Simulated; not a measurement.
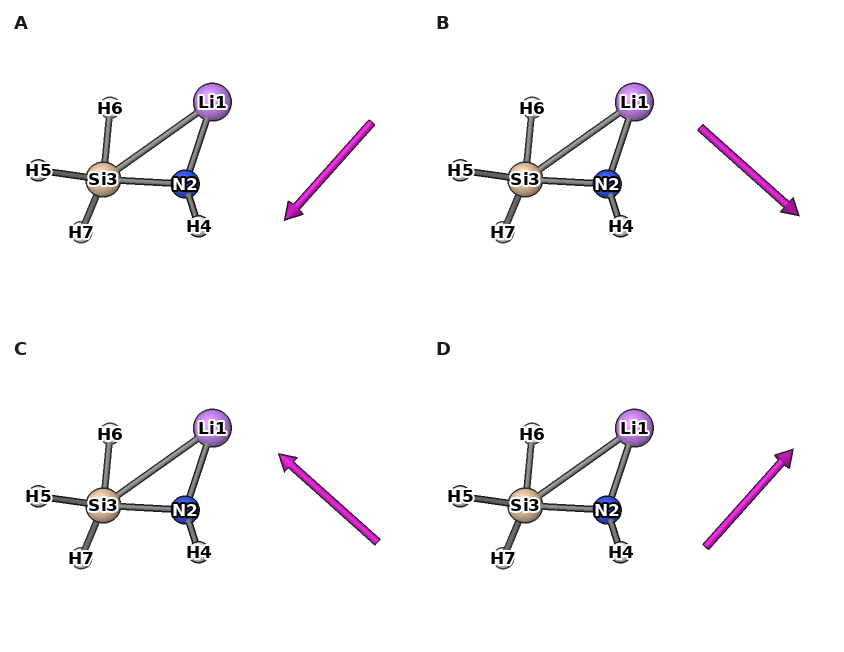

The same molecule four times, each with an arrow. Computed geometry: PBE0-D4/def2-TZVP optimisation. No frequency run is at hand to confirm it as a minimum. Level of theory: RKS PBE0-D4/def2-TZVP.

> Which arrow points along the dipole moment, from the negative to the positive end?

D. The dipole moment is 4.41 D; it points from the side of H5, H7 to the side of Li1 (the outermost atoms at the two ends).

Cost: the PBE0-D4/def2-TZVP run behind this (7 atoms in its input) took 18 s (wall time) on 2 threads of Intel Xeon Platinum 8259CL. The host was shared, so the time is rough. The program was a development build.
